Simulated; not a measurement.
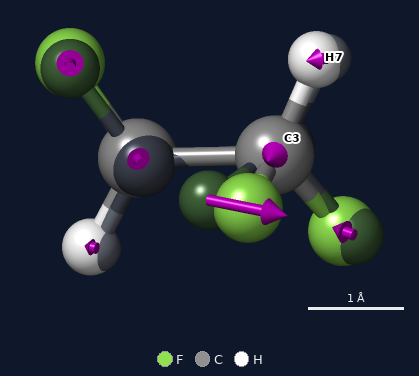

This is a relaxation of C₂H₂F₃ (charge +1). The starting structure is drawn faded, the final one solid; purple arrows show the displacements, magnified 2 times. The two geometries are superimposed by the best rigid fit.

A ball-and-stick model, seen from a free direction.

The run prepares the start of a later molecular dynamics calculation, from a guessed geometry.

Computed with RKS PBE0-D4/def2-SVP.

The input:
```yaml
crystal:
  periodic: [false, false, false]
  atoms:
    - { symbol: F, position_ang: [-1.22542, 1.24214, -0.3248] }
    - { symbol: C, position_ang: [-0.41877, 0.52064, 0.3443] }
    - { symbol: C, position_ang: [0.2028, -0.66323, -0.28775] }
    - { symbol: F, position_ang: [0.80329, -1.52151, 0.43525] }
    - { symbol: F, position_ang: [0.98625, 0.65176, -0.25815] }
    - { symbol: H, position_ang: [-0.36498, 0.718, 1.42615] }
    - { symbol: H, position_ang: [0.01681, -0.9478, -1.33501] }
total_charge: 1
basis:
  gaussian: { orbitals: def2-SVP }
hamiltonian:
  xc: pbe0
  dispersion: d4
relax:
  f_tol: 0.02
  max_steps: 40
```

Command:
```bash
dft run input.yaml --threads 1 --pin off --max-ram 2048MiB --backend cpu --events-out ev --progress --plain --runs-dir out
```

Atoms of which element are displaced furthest, and by how much?

Fluorine: up to 0.47 Å, against 0.24 Å for carbon.

What did the optimiser do to the structure, and how much energy did it gain?

The atom that moves furthest after the best rigid fit is F5 (0.47 Å). Largest moves by element: F 0.47 Å, C 0.24 Å, H 0.12 Å. Near-neighbour distances that change, for instance: C2–F5 1.534 → 2.091 Å, C3–F5 1.531 → 1.358 Å, F1–C2 1.272 → 1.232 Å, C3–F4 1.273 → 1.307 Å. Bond angles that change, for instance: C2–C3–F5 61.3° → 93.4°, C2–C3–F4 119.7° → 110.2°, C2–C3–H7 122.8° → 115.4°. The energy falls by 3.25 kcal/mol in 22 accepted moves (25 points after the start). The largest force component goes from 0.98 to 0.017 eV/Å. The line search rejected the trial steps at points 15, 19, 20 of the run, counted from 0. The forces were under the threshold at step 4 (counted from 0), but the run went on from there. The run took 74 s on 1 thread of Arm Neoverse V1, with other jobs on the host, peak memory 0.15 GiB.
